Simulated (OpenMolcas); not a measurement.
# Run report: C$_{2}$H$_{4}$Si, energy and gradient calculation (part 1 of 2)

System: C$_{2}$H$_{4}$Si, multiplicity 3, SMILES C=C[SiH].
Method: HF/def2-SVP, UHF (OpenMolcas 26.06).

The geometry comes from this level: GFN2-xTB.

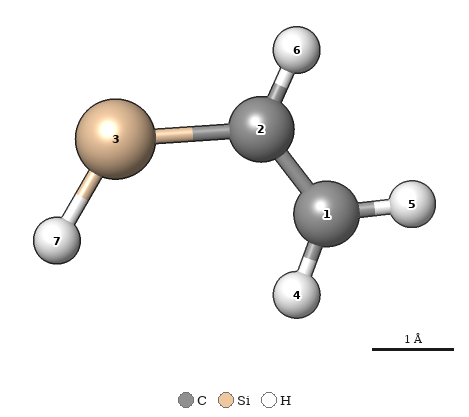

**Figure 1.** The structure (ball-and-stick view, seen on its broad side; atoms are numbered from 1 in the order of the input). Bond lengths as drawn: C–C 1.35 Å, C–H 1.08 Å, C–Si 1.83 Å and H–Si 1.46 Å.

## Summary

```tsv
quantity	value
outcome	converged
total energy	−366.752007 hartree
basis functions	66
largest force	0.696 eV/Å
⟨S²⟩	2.189
dipole moment	0.47 debye
hardware	1 thread of Arm Neoverse V2, 24 GiB of memory available, shared host
wall time	5.1 s
peak memory	0.41 GiB
```

## Remarks

Also noted for this run: spin contamination.

## The input
```
* C2H4Si Hartree-Fock
&gateway
baslib
$CurrDir
coord
7
angstrom
C       -0.664880       0.403150      -0.661530
C       -0.043620       0.393820       0.534920
Si       1.210520      -0.843240       1.034030
H       -0.458220      -0.333550      -1.419980
H       -1.396740       1.153360      -0.910180
H       -0.297240       1.164440       1.252740
H        1.650180      -1.937980       0.169990
basis
def2-SVP
group
NoSym
&seward
&scf
uhf
spin
3
thresholds
1e-10 1e-07 1e-07 1e-05
prorbitals
1 1
&alaska
```

Command:
```bash
export MOLCAS_MEM=1860
pymolcas mol.input > mol.log
```

## Log
```
--- Start Module: gateway ---

                                              &GATEWAY

                       available to each process: 1.9 GB of memory, 1 thread

 Basis Set     1 Label: C.DEF2-SVP
 Basis set is read from library:.
 basistype.tbl is not found

 Basis Set     2 Label: SI.DEF2-SVP
 Basis set is read from library:.
 basistype.tbl is not found

 Basis Set     3 Label: H.DEF2-SVP
 Basis set is read from library:.
 basistype.tbl is not found

++    Symmetry information:
      ---------------------

                    Character Table for C1

                             E
                    a        1  x, y, xy, Rz, z, xz, Ry, yz, Rx, I
--

++    Basis set information:
      ----------------------

      Basis set label: C.DEF2-SVP.........

      Electronic valence basis set:
      ------------------
      Associated Effective Charge   6.000000 au
      Associated Actual Charge      6.000000 au
      Nuclear Model: Point charge

      Shell  nPrim  nBasis  Cartesian Spherical Contaminant
         s       7       3        X
         p       4       2        X
         d       1       1                 X

      Basis set label: SI.DEF2-SVP.........

      Electronic valence basis set:
      ------------------
      Associated Effective Charge  14.000000 au
      Associated Actual Charge     14.000000 au
      Nuclear Model: Point charge

      Shell  nPrim  nBasis  Cartesian Spherical Contaminant
         s      10       4        X
         p       7       3        X
         d       1       1                 X

      Basis set label: H.DEF2-SVP.........

      Electronic valence basis set:
      ------------------
      Associated Effective Charge   1.000000 au
      Associated Actual Charge      1.000000 au
      Nuclear Model: Point charge

      Shell  nPrim  nBasis  Cartesian Spherical Contaminant
         s       4       2        X
         p       1       1        X
--

++    Molecular structure info:
      -------------------------

                    ************************************************
                    **** Cartesian Coordinates / bohr, angstrom ****
                    ************************************************

     Center  Label                x              y              z                     x              y              z
        1      C1              -1.256441       0.761843      -1.250111             -0.664880       0.403150      -0.661530
        2      C2              -0.082430       0.744212       1.010852             -0.043620       0.393820       0.534920
        3      SI3              2.287551      -1.593493       1.954034              1.210520      -0.843240       1.034030
        4      H4              -0.865910      -0.630318      -2.683373             -0.458220      -0.333550      -1.419980
        5      H5              -2.639456       2.179535      -1.719991             -1.396740       1.153360      -0.910180
        6      H6              -0.561702       2.200473       2.367336             -0.297240       1.164440       1.252740
        7      H7               3.118388      -3.662251       0.321235              1.650180      -1.937980       0.169990

                    ***************************************
                    *    InterNuclear Distances / bohr    *
                    ***************************************

               1 C1            2 C2            3 SI3           4 H4            5 H5            6 H6
    1 C1       0.000000
    2 C2       2.547659        0.000000
    3 SI3      5.326728        3.459951        0.000000
    4 H4       2.035895        4.018766        5.690129        0.000000
    5 H5       2.035526        4.006999        7.211768        3.459601        0.000000
    6 H6       3.954521        2.047057        4.762692        5.797894        4.585165        0.000000
    7 H7       6.417232        5.489784        2.763347        5.839086        8.452564        7.218111

               7 H7
    7 H7       0.000000

                    *******************************************
                    *    InterNuclear Distances / angstrom    *
                    *******************************************

               1 C1            2 C2            3 SI3           4 H4            5 H5            6 H6
    1 C1       0.000000
    2 C2       1.348163        0.000000
    3 SI3      2.818783        1.830927        0.000000
    4 H4       1.077349        2.126639        3.011087        0.000000
    5 H5       1.077154        2.120412        3.816303        1.830742        0.000000
    6 H6       2.092642        1.083256        2.520308        3.068114        2.426365        0.000000
    7 H7       3.395853        2.905069        1.462300        3.089911        4.472904        3.819660

               7 H7
    7 H7       0.000000

                    **************************************
                    *    Valence Bond Angles / degree    *
                    **************************************
                          Atom centers                 Phi
                      2 C2       1 C1       4 H4       122.12
                      2 C2       1 C1       5 H5       121.52
                      4 H4       1 C1       5 H5       116.36
                      1 C1       2 C2       6 H6       118.38

           ***************************************************************
           *              Valence Dihedral Angles / degree               *
           ***************************************************************
                    Atom centers                       Phi1     Phi2     Theta
           4 H4       1 C1       2 C2       6 H6        122.12   118.38   179.94
           5 H5       1 C1       2 C2       6 H6        121.52   118.38     0.05
--

            Nuclear Potential Energy             83.05451694 au

--- Stop Module: gateway /rc=_RC_ALL_IS_WELL_ ---

--- Start Module: seward ---

                                              &SEWARD

                       available to each process: 1.9 GB of memory, 1 thread

               SEWARD will generate:
                  Multipole Moment integrals up to order  2
                  Kinetic Energy integrals
                  Nuclear Attraction integrals (point charge)
                  One-Electron Hamiltonian integrals
                  Velocity integrals
                  Orbital angular momentum around (  0.8387  -0.4717   0.8939 )
                  Velocity quadrupole around (  0.8387  -0.4717   0.8939 )
                  Two-Electron Repulsion integrals

                   Integrals are discarded if absolute value <: 1.00E-14
                   Integral cutoff threshold is set to       <: 1.00E-16

            Nuclear Potential Energy             83.05451694 au

      Basis set specifications :
      Symmetry species         a
      Basis functions           66

--- Stop Module: seward /rc=_RC_ALL_IS_WELL_ ---
--- Module seward spent 1 second ---

--- Start Module: scf ---

                                                &SCF

                       available to each process: 1.9 GB of memory, 1 thread

++    Input section:
      --------------

      Header of the integral files:

      Cartesian coordinates in angstrom:
      -----------------------------------------------------
      No.  Label        X            Y            Z
      -----------------------------------------------------
       1   C1        -0.66488000   0.40315000  -0.66153000
       2   C2        -0.04362000   0.39382000   0.53492000
       3   SI3        1.21052000  -0.84324000   1.03403000
       4   H4        -0.45822000  -0.33355000  -1.41998000
       5   H5        -1.39674000   1.15336000  -0.91018000
       6   H6        -0.29724000   1.16444000   1.25274000
       7   H7         1.65018000  -1.93798000   0.16999000
      -----------------------------------------------------
      Nuclear repulsion energy =   83.05451694
--

++    Orbital specifications:
      -----------------------

      Symmetry species               1
                                     a
      Frozen orbitals                0
      Start temperature = 0.500
      End temperature   = 0.010
      Temperature Factor= 0.460
      Deleted orbitals               0
      Total number of orbitals      66
      Number of basis functions     66
--

      Molecular charge                           0.000

++    Optimization specifications:
      ----------------------------

      SCF Algorithm: Conventional USCF
      D(i)-D(i-1) density differences are used
      Number of density matrices in core                 5
      Maximum number of NDDO SCF iterations            400
      Maximum number of HF SCF iterations              400
      Threshold for SCF energy change             1.00E-10
      Threshold for density matrix                1.00E-07
      Threshold for Fock matrix                   1.00E-07
      Threshold for linear dependence             1.00E-09
      Threshold at which DIIS is turned on        1.50E-01
      Maximum depth in the DIIS procedure                5
      Maximum depth in the BFGS Hessian update          30
      Threshold at which QNR/C2DIIS is turned on  7.50E-02
      Threshold for Norm(delta) (QNR/C2DIIS)      1.00E-05
      All orbitals punched on: UHFORB
--

      Input vectors read from INPORB
      Orbital file label: *Guess orbitals

++ Convergence information
                               UHF SCF        iterations: Energy and convergence statistics

Iter     Tot. SCF        One-elec.       Two-elec.     Energy      Max Dij or  Max Fij      DNorm      TNorm      AccCon     Time
         Energy          Energy          Energy        Change      Delta Norm                                                in Sec.
   1  -361.642804265  -665.719722891   221.022401688   0.00E+00    8.08E-02*   3.91E-01*    8.69E+00   1.06E+02   None         0.
   2  -363.334173576  -661.657646076   215.268955562  -1.69E+00*   1.86E-01*   1.99E-01*    1.98E+01   1.04E+02   EDIIS        0.
   3  -365.050259529  -671.554723247   223.449946781  -1.72E+00*   5.10E-01*   3.14E-01*    1.65E+01   1.07E+02   EDIIS        0.
   4  -363.351315836  -665.178188365   218.772355592   1.70E+00*   2.13E-01*   2.16E-01*    8.08E+00   1.03E+02   EDIIS        0.
   5  -366.651786711  -668.973352227   219.267048579  -3.30E+00*   2.24E-01*   7.15E-02*    4.56E+00   1.05E+02   EDIIS        0.
   6  -366.724759780  -670.012466489   220.233189772  -7.30E-02*   1.97E-01*   5.03E-02*    6.87E-01   1.06E+02   EDIIS        0.
   7  -366.740793774  -669.427106297   219.631795585  -1.60E-02*   6.68E-02*   3.45E-02*    4.74E-01   1.06E+02   EDIIS        0.
   8  -366.746396436  -669.813445240   220.012531866  -5.60E-03*   4.92E-02*   1.36E-02*    2.13E-01   1.06E+02   EDIIS        0.

       Fermi aufbau procedure completed!
      nOcc(alpha)=   16
      nOcc(beta) =   14

   9  -366.748501011  -669.636216741   219.833198792  -2.10E-03*   3.71E-02*   1.10E-02*    1.26E-01   1.06E+02   c2DIIS       0.
  10  -366.749509712  -669.733476917   219.929450267  -1.01E-03*   4.57E-02*   7.86E-03*    7.32E-02   1.06E+02   QNRc2DIIS    0.
  11  -366.750098159  -669.692373409   219.887758312  -5.88E-04*   1.92E-01*   7.08E-03*    5.07E-02   1.06E+02   QNRc2DIIS    0.
  12  -366.751451606  -669.678523271   219.872554728  -1.35E-03*   6.83E-02*   5.69E-03*    2.07E-01   1.06E+02   QNRc2DIIS    0.
  13  -366.751732371  -669.704663536   219.898414228  -2.81E-04*   6.41E-02*   4.79E-03*    7.46E-02   1.06E+02   QNRc2DIIS    0.
  14  -366.751985721  -669.714753587   219.908250928  -2.53E-04*   1.63E-02*   1.19E-03*    8.61E-02   1.06E+02   QNRc2DIIS    0.
  15  -366.752003434  -669.721641535   219.915121163  -1.77E-05*   1.11E-02*   3.62E-04*    1.83E-02   1.06E+02   QNRc2DIIS    0.
  16  -366.752006448  -669.722386691   219.915863306  -3.01E-06*   3.21E-03*   1.65E-04*    1.28E-02   1.06E+02   QNRc2DIIS    0.
  17  -366.752006956  -669.722498532   219.915974638  -5.08E-07*   1.61E-03*   6.95E-05*    3.62E-03   1.06E+02   QNRc2DIIS    0.
  18  -366.752007198  -669.723001088   219.916476953  -2.41E-07*   4.31E-04*   2.82E-05*    2.60E-03   1.06E+02   QNRc2DIIS    0.
  19  -366.752007216  -669.723189964   219.916665811  -1.84E-08*   1.16E-04*   7.93E-06*    8.30E-04   1.06E+02   QNRc2DIIS    0.
  20  -366.752007217  -669.723140561   219.916616406  -1.42E-09*   3.61E-05*   2.06E-06*    2.16E-04   1.06E+02   QNRc2DIIS    0.
  21  -366.752007218  -669.723151535   219.916627380  -1.39E-10*   1.07E-05*   7.68E-07*    5.70E-05   1.06E+02   QNRc2DIIS    0.
  22  -366.752007218  -669.723152097   219.916627942  -1.85E-11    5.05E-06    2.17E-07*    1.81E-05   1.06E+02   QNRc2DIIS    0.
  23  -366.752007218  -669.723156017   219.916631862  -2.50E-12    1.65E-06    1.03E-07*    8.50E-06   1.06E+02   QNRc2DIIS    0.
  24  -366.752007218  -669.723154683   219.916630528  -2.27E-13    5.41E-07    2.96E-08     2.72E-06   1.06E+02   QNRc2DIIS    0.

       Convergence after  24 Iterations
--
```
